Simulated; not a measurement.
CH7NO2Si: molecular dynamics (part 1 of 3)

System: CH7NO2Si.
Method: RKS PBE0-D4/def2-SVP.

It belongs to a series of runs on one base structure; here: dynamics from the highest image of the converged band. Figures and captions count atoms from 1; the log counts them from 0 in places.

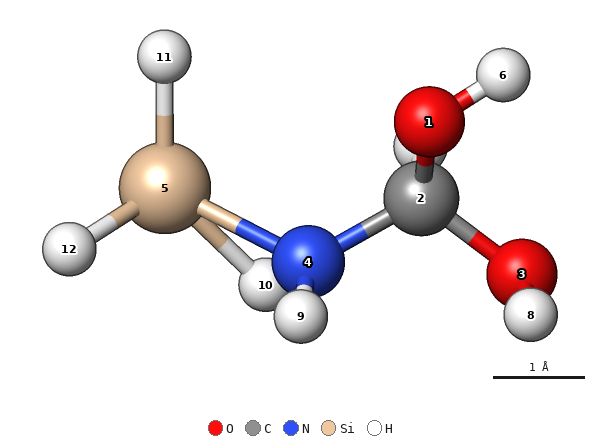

**Figure 1.** The structure as given in the input (ball-and-stick view, seen at a tilt; atoms are numbered from 1 in the order of the input). Bond lengths as drawn: C–H 1.11 Å, C–N 1.43 Å, C–O 1.39 Å, H–N 1.02 Å, H–O 0.96 to 0.97 Å, H–Si 1.50 to 1.62 Å and N–Si 1.93 Å.

The input
```yaml
crystal:
  periodic: [false, false, false]
  atoms:
    - { symbol: O, position_ang: [-1.529371, -0.569726, 0.451837] }
    - { symbol: C, position_ang: [-0.219168, -0.855811, 0.076482] }
    - { symbol: O, position_ang: [-0.162743, -1.987454, -0.725212] }
    - { symbol: "N", position_ang: [0.323581, 0.312318, -0.539628] }
    - { symbol: Si, position_ang: [1.160497, 1.647069, 0.572926] }
    - { symbol: H, position_ang: [-1.875004, -1.338811, 0.920665] }
    - { symbol: H, position_ang: [0.420288, -1.088387, 0.953286] }
    - { symbol: H, position_ang: [-0.784756, -1.859605, -1.453531] }
    - { symbol: H, position_ang: [-0.16438, 0.591548, -1.392659] }
    - { symbol: H, position_ang: [1.682752, 0.376335, -0.284105] }
    - { symbol: H, position_ang: [0.255405, 1.865873, 1.757177] }
    - { symbol: H, position_ang: [0.969801, 2.851651, -0.303239] }
basis:
  gaussian: { orbitals: def2-SVP }
hamiltonian:
  xc: pbe0
  dispersion: d4
md:
  timestep: 0.5
  n_steps: 200
  ensemble: nve
  temperature: 300.0
  initial_velocities: maxwell_boltzmann
  seed: 9817
```

Run as:
```bash
dft run input.yaml --threads 2 --pin off --max-ram 3072MiB --backend cpu --events-out ev --progress --plain --runs-dir out
```

Output
```
Engine: dft, aarch64-unknown-linux-gnu
Functional definition: PBE0
  parameter a = 0.25
  parameter kappa = 0.804
  parameter beta = 0.06672455060314922
  exchange = (1 - a)*pbe_x(kappa = kappa, mu = beta*pi^2/3) + a*exact_x
  correlation = pbe_c(beta = beta)
1171 factors; integrals over basis functions are off by at most 3.1e-4 eV
mean field evaluation 1: about -14584.9514 eV, gradient 6.1e1 eV
mean field evaluation 2: about -14574.8261 eV, gradient 8.9e1 eV
mean field evaluation 4: about -14591.7673 eV, gradient 5.0e0 eV
mean field evaluation 8: about -14591.8462 eV, gradient 6.8e-2 eV
mean field evaluation 16: about -14591.8462 eV, gradient 3.8e-5 eV
mean field -14591.84616800 eV, -536.2404559655 hartree, gradient 3.8e-5 eV, S^2 0.000000; 0 other end points of the search recorded, 0 dependent functions left out
the calculation of the forces begins
reference -14591.84619438 eV, -536.2404569349 hartree; 25, 25 occupied and 84, 84 virtual orbitals, 1171 factors
md step     0: t =     0.00 fs  T =   300.0 K  F+E_penalty+E_count = -14592.03691382 eV  E_kin = 0.387780 eV  conserved = -14591.64913382 eV  (27 SCF iters)
these checks for a lower state are left out or cut short: starts, cluster_reference, orbital_swaps, neighbouring_geometries, increment
1171 factors; integrals over basis functions are off by at most 3.1e-4 eV
mean field -14591.83919292 eV, -536.2401996361 hartree, gradient 8.7e-5 eV, S^2 0.000000; 0 other end points of the search recorded, 0 dependent functions left out
the calculation of the forces begins
reference -14591.83921926 eV, -536.2402006038 hartree; 25, 25 occupied and 84, 84 virtual orbitals, 1171 factors
md step     1: t =     0.50 fs  T =   294.6 K  F+E_penalty+E_count = -14592.02985670 eV  E_kin = 0.380826 eV  conserved = -14591.64903061 eV  (26 SCF iters)
[... from here on the SCF iterations and repeated set-up lines of each step are left out, up to the last step ...]
md step     2: t =     1.00 fs  T =   279.7 K  F+E_penalty+E_count = -14592.01033851 eV  E_kin = 0.361594 eV  conserved = -14591.64874434 eV  (28 SCF iters)
md step     3: t =     1.50 fs  T =   258.7 K  F+E_penalty+E_count = -14591.98282240 eV  E_kin = 0.334446 eV  conserved = -14591.64837621 eV  (28 SCF iters)
md step     4: t =     2.00 fs  T =   235.9 K  F+E_penalty+E_count = -14591.95302508 eV  E_kin = 0.304961 eV  conserved = -14591.64806419 eV  (27 SCF iters)
md step     5: t =     2.50 fs  T =   215.0 K  F+E_penalty+E_count = -14591.92580382 eV  E_kin = 0.277891 eV  conserved = -14591.64791272 eV  (27 SCF iters)
md step     6: t =     3.00 fs  T =   197.8 K  F+E_penalty+E_count = -14591.90356900 eV  E_kin = 0.255634 eV  conserved = -14591.64793544 eV  (27 SCF iters)
md step     7: t =     3.50 fs  T =   184.1 K  F+E_penalty+E_count = -14591.88605834 eV  E_kin = 0.238000 eV  conserved = -14591.64805802 eV  (27 SCF iters)
md step     8: t =     4.00 fs  T =   172.7 K  F+E_penalty+E_count = -14591.87143735 eV  E_kin = 0.223262 eV  conserved = -14591.64817545 eV  (28 SCF iters)
md step     9: t =     4.50 fs  T =   162.2 K  F+E_penalty+E_count = -14591.85789187 eV  E_kin = 0.209677 eV  conserved = -14591.64821502 eV  (27 SCF iters)
md step    10: t =     5.00 fs  T =   152.1 K  F+E_penalty+E_count = -14591.84476367 eV  E_kin = 0.196599 eV  conserved = -14591.64816486 eV  (28 SCF iters)
md step    11: t =     5.50 fs  T =   142.9 K  F+E_penalty+E_count = -14591.83277180 eV  E_kin = 0.184709 eV  conserved = -14591.64806279 eV  (28 SCF iters)
md step    12: t =     6.00 fs  T =   135.8 K  F+E_penalty+E_count = -14591.82345403 eV  E_kin = 0.175486 eV  conserved = -14591.64796755 eV  (27 SCF iters)
md step    13: t =     6.50 fs  T =   131.8 K  F+E_penalty+E_count = -14591.81826474 eV  E_kin = 0.170334 eV  conserved = -14591.64793032 eV  (28 SCF iters)
md step    14: t =     7.00 fs  T =   131.4 K  F+E_penalty+E_count = -14591.81776970 eV  E_kin = 0.169792 eV  conserved = -14591.64797794 eV  (27 SCF iters)
md step    15: t =     7.50 fs  T =   133.9 K  F+E_penalty+E_count = -14591.82122258 eV  E_kin = 0.173117 eV  conserved = -14591.64810522 eV  (28 SCF iters)
md step    16: t =     8.00 fs  T =   138.0 K  F+E_penalty+E_count = -14591.82664743 eV  E_kin = 0.178372 eV  conserved = -14591.64827523 eV  (28 SCF iters)
md step    17: t =     8.50 fs  T =   141.6 K  F+E_penalty+E_count = -14591.83141408 eV  E_kin = 0.182983 eV  conserved = -14591.64843142 eV  (28 SCF iters)
md step    18: t =     9.00 fs  T =   142.8 K  F+E_penalty+E_count = -14591.83314706 eV  E_kin = 0.184636 eV  conserved = -14591.64851121 eV  (27 SCF iters)
md step    19: t =     9.50 fs  T =   141.0 K  F+E_penalty+E_count = -14591.83069505 eV  E_kin = 0.182224 eV  conserved = -14591.64847146 eV  (28 SCF iters)
md step    20: t =    10.00 fs  T =   136.5 K  F+E_penalty+E_count = -14591.82476538 eV  E_kin = 0.176449 eV  conserved = -14591.64831623 eV  (28 SCF iters)
md step    21: t =    10.50 fs  T =   131.3 K  F+E_penalty+E_count = -14591.81783651 eV  E_kin = 0.169732 eV  conserved = -14591.64810435 eV  (28 SCF iters)
md step    22: t =    11.00 fs  T =   127.9 K  F+E_penalty+E_count = -14591.81322148 eV  E_kin = 0.165290 eV  conserved = -14591.64793158 eV  (28 SCF iters)
md step    23: t =    11.50 fs  T =   128.2 K  F+E_penalty+E_count = -14591.81359622 eV  E_kin = 0.165715 eV  conserved = -14591.64788136 eV  (28 SCF iters)
md step    24: t =    12.00 fs  T =   132.9 K  F+E_penalty+E_count = -14591.81973830 eV  E_kin = 0.171764 eV  conserved = -14591.64797452 eV  (31 SCF iters)
md step    25: t =    12.50 fs  T =   140.8 K  F+E_penalty+E_count = -14591.83021426 eV  E_kin = 0.182056 eV  conserved = -14591.64815823 eV  (31 SCF iters)
md step    26: t =    13.00 fs  T =   150.0 K  F+E_penalty+E_count = -14591.84218080 eV  E_kin = 0.193838 eV  conserved = -14591.64834244 eV  (30 SCF iters)
md step    27: t =    13.50 fs  T =   158.0 K  F+E_penalty+E_count = -14591.85274946 eV  E_kin = 0.204294 eV  conserved = -14591.64845557 eV  (31 SCF iters)
md step    28: t =    14.00 fs  T =   163.7 K  F+E_penalty+E_count = -14591.86009274 eV  E_kin = 0.211617 eV  conserved = -14591.64847558 eV  (31 SCF iters)
md step    29: t =    14.50 fs  T =   166.6 K  F+E_penalty+E_count = -14591.86381675 eV  E_kin = 0.215394 eV  conserved = -14591.64842299 eV  (31 SCF iters)
md step    30: t =    15.00 fs  T =   167.4 K  F+E_penalty+E_count = -14591.86467583 eV  E_kin = 0.216342 eV  conserved = -14591.64833397 eV  (30 SCF iters)
md step    31: t =    15.50 fs  T =   166.9 K  F+E_penalty+E_count = -14591.86401665 eV  E_kin = 0.215777 eV  conserved = -14591.64823995 eV  (31 SCF iters)
md step    32: t =    16.00 fs  T =   166.4 K  F+E_penalty+E_count = -14591.86329667 eV  E_kin = 0.215143 eV  conserved = -14591.64815399 eV  (31 SCF iters)
md step    33: t =    16.50 fs  T =   166.9 K  F+E_penalty+E_count = -14591.86385745 eV  E_kin = 0.215783 eV  conserved = -14591.64807430 eV  (31 SCF iters)
md step    34: t =    17.00 fs  T =   169.4 K  F+E_penalty+E_count = -14591.86694477 eV  E_kin = 0.218955 eV  conserved = -14591.64798966 eV  (30 SCF iters)
md step    35: t =    17.50 fs  T =   174.8 K  F+E_penalty+E_count = -14591.87389404 eV  E_kin = 0.226009 eV  conserved = -14591.64788551 eV  (30 SCF iters)
md step    36: t =    18.00 fs  T =   184.6 K  F+E_penalty+E_count = -14591.88637233 eV  E_kin = 0.238622 eV  conserved = -14591.64775076 eV  (31 SCF iters)
md step    37: t =    18.50 fs  T =   200.4 K  F+E_penalty+E_count = -14591.90656785 eV  E_kin = 0.258986 eV  conserved = -14591.64758205 eV  (31 SCF iters)
md step    38: t =    19.00 fs  T =   224.2 K  F+E_penalty+E_count = -14591.93724550 eV  E_kin = 0.289857 eV  conserved = -14591.64738836 eV  (28 SCF iters)
md step    39: t =    19.50 fs  T =   258.7 K  F+E_penalty+E_count = -14591.98160287 eV  E_kin = 0.334409 eV  conserved = -14591.64719414 eV  (32 SCF iters)
md step    40: t =    20.00 fs  T =   306.2 K  F+E_penalty+E_count = -14592.04287424 eV  E_kin = 0.395833 eV  conserved = -14591.64704125 eV  (32 SCF iters)
md step    41: t =    20.50 fs  T =   368.8 K  F+E_penalty+E_count = -14592.12367277 eV  E_kin = 0.476691 eV  conserved = -14591.64698156 eV  (31 SCF iters)
md step    42: t =    21.00 fs  T =   447.3 K  F+E_penalty+E_count = -14592.22522029 eV  E_kin = 0.578170 eV  conserved = -14591.64705075 eV  (31 SCF iters, 3 dispersion substeps)
md step    43: t =    21.50 fs  T =   541.2 K  F+E_penalty+E_count = -14592.34684421 eV  E_kin = 0.699602 eV  conserved = -14591.64724197 eV  (31 SCF iters, 3 dispersion substeps)
md step    44: t =    22.00 fs  T =   648.8 K  F+E_penalty+E_count = -14592.48612173 eV  E_kin = 0.838616 eV  conserved = -14591.64750578 eV  (31 SCF iters, 3 dispersion substeps)
md step    45: t =    22.50 fs  T =   767.4 K  F+E_penalty+E_count = -14592.63966751 eV  E_kin = 0.991886 eV  conserved = -14591.64778105 eV  (31 SCF iters, 3 dispersion substeps)
md step    46: t =    23.00 fs  T =   894.4 K  F+E_penalty+E_count = -14592.80408702 eV  E_kin = 1.156051 eV  conserved = -14591.64803644 eV  (31 SCF iters, 3 dispersion substeps)
md step    47: t =    23.50 fs  T =  1027.5 K  F+E_penalty+E_count = -14592.97648957 eV  E_kin = 1.328205 eV  conserved = -14591.64828503 eV  (30 SCF iters, 3 dispersion substeps)
md step    48: t =    24.00 fs  T =  1164.9 K  F+E_penalty+E_count = -14593.15430845 eV  E_kin = 1.505739 eV  conserved = -14591.64856946 eV  (30 SCF iters, 3 dispersion substeps)
md step    49: t =    24.50 fs  T =  1304.1 K  F+E_penalty+E_count = -14593.33465190 eV  E_kin = 1.685725 eV  conserved = -14591.64892662 eV  (30 SCF iters, 3 dispersion substeps)
md step    50: t =    25.00 fs  T =  1442.3 K  F+E_penalty+E_count = -14593.51368035 eV  E_kin = 1.864318 eV  conserved = -14591.64936277 eV  (29 SCF iters, 3 dispersion substeps)
md step    51: t =    25.50 fs  T =  1575.5 K  F+E_penalty+E_count = -14593.68638684 eV  E_kin = 2.036533 eV  conserved = -14591.64985424 eV  (29 SCF iters, 3 dispersion substeps)
md step    52: t =    26.00 fs  T =  1699.3 K  F+E_penalty+E_count = -14593.84686095 eV  E_kin = 2.196509 eV  conserved = -14591.65035239 eV  (29 SCF iters, 3 dispersion substeps)
md step    53: t =    26.50 fs  T =  1808.9 K  F+E_penalty+E_count = -14593.98893191 eV  E_kin = 2.338130 eV  conserved = -14591.65080185 eV  (29 SCF iters, 3 dispersion substeps)
md step    54: t =    27.00 fs  T =  1899.9 K  F+E_penalty+E_count = -14594.10694510 eV  E_kin = 2.455788 eV  conserved = -14591.65115663 eV  (29 SCF iters, 3 dispersion substeps)
md step    55: t =    27.50 fs  T =  1968.9 K  F+E_penalty+E_count = -14594.19644269 eV  E_kin = 2.545058 eV  conserved = -14591.65138432 eV  (29 SCF iters, 3 dispersion substeps)
md step    56: t =    28.00 fs  T =  2013.9 K  F+E_penalty+E_count = -14594.25467118 eV  E_kin = 2.603207 eV  conserved = -14591.65146427 eV  (29 SCF iters, 3 dispersion substeps)
md step    57: t =    28.50 fs  T =  2034.3 K  F+E_penalty+E_count = -14594.28092197 eV  E_kin = 2.629531 eV  conserved = -14591.65139053 eV  (27 SCF iters, 3 dispersion substeps)
md step    58: t =    29.00 fs  T =  2031.1 K  F+E_penalty+E_count = -14594.27662892 eV  E_kin = 2.625445 eV  conserved = -14591.65118394 eV  (29 SCF iters, 3 dispersion substeps)
md step    59: t =    29.50 fs  T =  2006.9 K  F+E_penalty+E_count = -14594.24503610 eV  E_kin = 2.594135 eV  conserved = -14591.65090097 eV  (29 SCF iters, 3 dispersion substeps)
md step    60: t =    30.00 fs  T =  1964.8 K  F+E_penalty+E_count = -14594.19033731 eV  E_kin = 2.539727 eV  conserved = -14591.65061080 eV  (29 SCF iters, 3 dispersion substeps)
md step    61: t =    30.50 fs  T =  1908.0 K  F+E_penalty+E_count = -14594.11661212 eV  E_kin = 2.466249 eV  conserved = -14591.65036332 eV  (29 SCF iters, 3 dispersion substeps)
md step    62: t =    31.00 fs  T =  1838.9 K  F+E_penalty+E_count = -14594.02715114 eV  E_kin = 2.376990 eV  conserved = -14591.65016133 eV  (31 SCF iters, 3 dispersion substeps)
md step    63: t =    31.50 fs  T =  1759.7 K  F+E_penalty+E_count = -14593.92455513 eV  E_kin = 2.274588 eV  conserved = -14591.64996722 eV  (31 SCF iters, 3 dispersion substeps)
md step    64: t =    32.00 fs  T =  1672.3 K  F+E_penalty+E_count = -14593.81141352 eV  E_kin = 2.161671 eV  conserved = -14591.64974237 eV  (29 SCF iters, 3 dispersion substeps)
md step    65: t =    32.50 fs  T =  1579.4 K  F+E_penalty+E_count = -14593.69095358 eV  E_kin = 2.041480 eV  conserved = -14591.64947350 eV  (30 SCF iters, 3 dispersion substeps)
md step    66: t =    33.00 fs  T =  1483.8 K  F+E_penalty+E_count = -14593.56719519 eV  E_kin = 1.918017 eV  conserved = -14591.64917863 eV  (30 SCF iters, 3 dispersion substeps)
md step    67: t =    33.50 fs  T =  1389.3 K  F+E_penalty+E_count = -14593.44464658 eV  E_kin = 1.795760 eV  conserved = -14591.64888644 eV  (30 SCF iters, 3 dispersion substeps)
md step    68: t =    34.00 fs  T =  1299.1 K  F+E_penalty+E_count = -14593.32780509 eV  E_kin = 1.679180 eV  conserved = -14591.64862552 eV  (29 SCF iters, 3 dispersion substeps)
md step    69: t =    34.50 fs  T =  1216.4 K  F+E_penalty+E_count = -14593.22067471 eV  E_kin = 1.572255 eV  conserved = -14591.64841971 eV  (29 SCF iters, 3 dispersion substeps)
md step    70: t =    35.00 fs  T =  1143.5 K  F+E_penalty+E_count = -14593.12636628 eV  E_kin = 1.478078 eV  conserved = -14591.64828849 eV  (30 SCF iters, 3 dispersion substeps)
md step    71: t =    35.50 fs  T =  1081.9 K  F+E_penalty+E_count = -14593.04677241 eV  E_kin = 1.398526 eV  conserved = -14591.64824638 eV  (29 SCF iters, 3 dispersion substeps)
md step    72: t =    36.00 fs  T =  1032.1 K  F+E_penalty+E_count = -14592.98233522 eV  E_kin = 1.334040 eV  conserved = -14591.64829532 eV  (29 SCF iters, 3 dispersion substeps)
md step    73: t =    36.50 fs  T =   993.1 K  F+E_penalty+E_count = -14592.93203767 eV  E_kin = 1.283627 eV  conserved = -14591.64841094 eV  (29 SCF iters, 3 dispersion substeps)
md step    74: t =    37.00 fs  T =   963.4 K  F+E_penalty+E_count = -14592.89384720 eV  E_kin = 1.245310 eV  conserved = -14591.64853679 eV  (29 SCF iters, 3 dispersion substeps)
md step    75: t =    37.50 fs  T =   941.6 K  F+E_penalty+E_count = -14592.86575481 eV  E_kin = 1.217157 eV  conserved = -14591.64859829 eV  (30 SCF iters, 3 dispersion substeps)
md step    76: t =    38.00 fs  T =   927.3 K  F+E_penalty+E_count = -14592.84712715 eV  E_kin = 1.198578 eV  conserved = -14591.64854951 eV  (27 SCF iters, 3 dispersion substeps)
md step    77: t =    38.50 fs  T =   921.4 K  F+E_penalty+E_count = -14592.83938358 eV  E_kin = 1.190966 eV  conserved = -14591.64841729 eV  (29 SCF iters, 3 dispersion substeps)
md step    78: t =    39.00 fs  T =   925.9 K  F+E_penalty+E_count = -14592.84517155 eV  E_kin = 1.196870 eV  conserved = -14591.64830125 eV  (30 SCF iters, 3 dispersion substeps)
md step    79: t =    39.50 fs  T =   942.5 K  F+E_penalty+E_count = -14592.86658637 eV  E_kin = 1.218259 eV  conserved = -14591.64832733 eV  (29 SCF iters, 3 dispersion substeps)
md step    80: t =    40.00 fs  T =   970.8 K  F+E_penalty+E_count = -14592.90349689 eV  E_kin = 1.254905 eV  conserved = -14591.64859200 eV  (30 SCF iters, 3 dispersion substeps)
md step    81: t =    40.50 fs  T =  1008.3 K  F+E_penalty+E_count = -14592.95240546 eV  E_kin = 1.303276 eV  conserved = -14591.64912909 eV  (30 SCF iters, 3 dispersion substeps)
md step    82: t =    41.00 fs  T =  1049.2 K  F+E_penalty+E_count = -14593.00611992 eV  E_kin = 1.356231 eV  conserved = -14591.64988846 eV  (30 SCF iters, 3 dispersion substeps)
md step    83: t =    41.50 fs  T =  1086.1 K  F+E_penalty+E_count = -14593.05462054 eV  E_kin = 1.403897 eV  conserved = -14591.65072305 eV  (30 SCF iters, 3 dispersion substeps)
md step    84: t =    42.00 fs  T =  1110.9 K  F+E_penalty+E_count = -14593.08738674 eV  E_kin = 1.436010 eV  conserved = -14591.65137653 eV  (30 SCF iters, 3 dispersion substeps)
md step    85: t =    42.50 fs  T =  1118.5 K  F+E_penalty+E_count = -14593.09726137 eV  E_kin = 1.445746 eV  conserved = -14591.65151495 eV  (29 SCF iters, 3 dispersion substeps)
md step    86: t =    43.00 fs  T =  1109.7 K  F+E_penalty+E_count = -14593.08521081 eV  E_kin = 1.434343 eV  conserved = -14591.65086824 eV  (29 SCF iters, 3 dispersion substeps)
md step    87: t =    43.50 fs  T =  1094.1 K  F+E_penalty+E_count = -14593.06376839 eV  E_kin = 1.414280 eV  conserved = -14591.64948846 eV  (29 SCF iters, 3 dispersion substeps)
md step    88: t =    44.00 fs  T =  1088.9 K  F+E_penalty+E_count = -14593.05551047 eV  E_kin = 1.407565 eV  conserved = -14591.64794499 eV  (26 SCF iters, 3 dispersion substeps)
md step    89: t =    44.50 fs  T =  1111.7 K  F+E_penalty+E_count = -14593.08419033 eV  E_kin = 1.437045 eV  conserved = -14591.64714512 eV  (26 SCF iters, 3 dispersion substeps)
md step    90: t =    45.00 fs  T =  1171.1 K  F+E_penalty+E_count = -14593.16152375 eV  E_kin = 1.513797 eV  conserved = -14591.64772697 eV  (26 SCF iters, 3 dispersion substeps)
md step    91: t =    45.50 fs  T =  1260.1 K  F+E_penalty+E_count = -14593.27827313 eV  E_kin = 1.628758 eV  conserved = -14591.64951468 eV  (29 SCF iters, 3 dispersion substeps)
md step    92: t =    46.00 fs  T =  1358.0 K  F+E_penalty+E_count = -14593.40702333 eV  E_kin = 1.755396 eV  conserved = -14591.65162752 eV  (29 SCF iters, 3 dispersion substeps)
md step    93: t =    46.50 fs  T =  1440.4 K  F+E_penalty+E_count = -14593.51501728 eV  E_kin = 1.861886 eV  conserved = -14591.65313113 eV  (30 SCF iters, 3 dispersion substeps)
md step    94: t =    47.00 fs  T =  1488.8 K  F+E_penalty+E_count = -14593.57795555 eV  E_kin = 1.924374 eV  conserved = -14591.65358172 eV  (29 SCF iters, 3 dispersion substeps)
md step    95: t =    47.50 fs  T =  1496.1 K  F+E_penalty+E_count = -14593.58695620 eV  E_kin = 1.933865 eV  conserved = -14591.65309071 eV  (27 SCF iters, 3 dispersion substeps)
md step    96: t =    48.00 fs  T =  1466.3 K  F+E_penalty+E_count = -14593.54740903 eV  E_kin = 1.895339 eV  conserved = -14591.65207016 eV  (29 SCF iters, 3 dispersion substeps)
md step    97: t =    48.50 fs  T =  1409.7 K  F+E_penalty+E_count = -14593.47314423 eV  E_kin = 1.822186 eV  conserved = -14591.65095805 eV  (29 SCF iters, 3 dispersion substeps)
md step    98: t =    49.00 fs  T =  1338.3 K  F+E_penalty+E_count = -14593.37993938 eV  E_kin = 1.729892 eV  conserved = -14591.65004710 eV  (29 SCF iters, 3 dispersion substeps)
md step    99: t =    49.50 fs  T =  1262.2 K  F+E_penalty+E_count = -14593.28094817 eV  E_kin = 1.631508 eV  conserved = -14591.64944024 eV  (30 SCF iters, 3 dispersion substeps)
md step   100: t =    50.00 fs  T =  1188.1 K  F+E_penalty+E_count = -14593.18489669 eV  E_kin = 1.535799 eV  conserved = -14591.64909767 eV  (29 SCF iters, 3 dispersion substeps)
md step   101: t =    50.50 fs  T =  1120.0 K  F+E_penalty+E_count = -14593.09659015 eV  E_kin = 1.447667 eV  conserved = -14591.64892331 eV  (29 SCF iters, 3 dispersion substeps)
md step   102: t =    51.00 fs  T =  1059.5 K  F+E_penalty+E_count = -14593.01836752 eV  E_kin = 1.369533 eV  conserved = -14591.64883416 eV  (29 SCF iters, 3 dispersion substeps)
md step   103: t =    51.50 fs  T =  1007.7 K  F+E_penalty+E_count = -14592.95132097 eV  E_kin = 1.302550 eV  conserved = -14591.64877141 eV  (30 SCF iters, 3 dispersion substeps)
```

Timing: the PBE0-D4/def2-SVP dynamics run behind this (12 atoms in its input) took 9.4 min (wall time) on 2 threads of Arm Neoverse V1, with a peak memory of 0.24 GiB. The host was shared with other jobs. The program was a development build.
